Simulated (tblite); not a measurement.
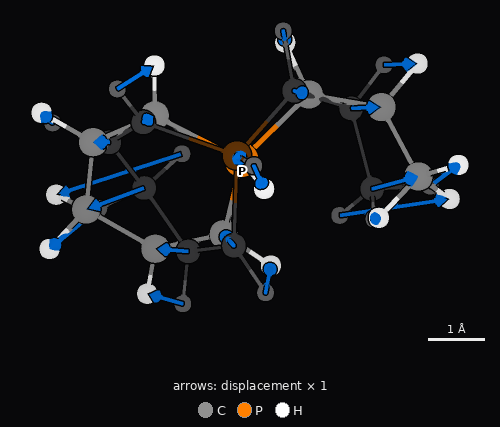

This is a relaxation of C8H12P (charge +1). The starting structure is drawn faded, the final one solid; blue arrows show the displacements, at their true length. The two geometries are superimposed by the best rigid fit.

Style: ball-and-stick. Shown at a tilt.

The calculation used GFN2-xTB geometry optimisation, gas phase in tblite. 

Q: Atoms of which element are displaced furthest, and by how much?

A: Hydrogen: up to 2.40 Å, against 1.23 Å for carbon.

Q: What did the optimiser do to the structure, and how much energy did it gain?

A: The energy falls by 0.601 eV in 204 geometry steps. An H atom moves most after the best rigid fit: 2.40 Å. By element the largest moves are H 2.40 Å, C 1.23 Å, P 0.71 Å. Some distances before and after: H–P 1.428 → 1.385 Å, C–C 1.518 → 1.477 Å, C–P 1.755 → 1.790 Å, C–C 1.361 → 1.333 Å. Among the angles between lasting bonds that change: C–C–H 114.6° → 121.8°, P–C–C 114.5° → 121.5°, P–C–H 120.9° → 114.0°. Groups turn about C–P by about 50°, C–C by about 50°, C–C by about 45°.
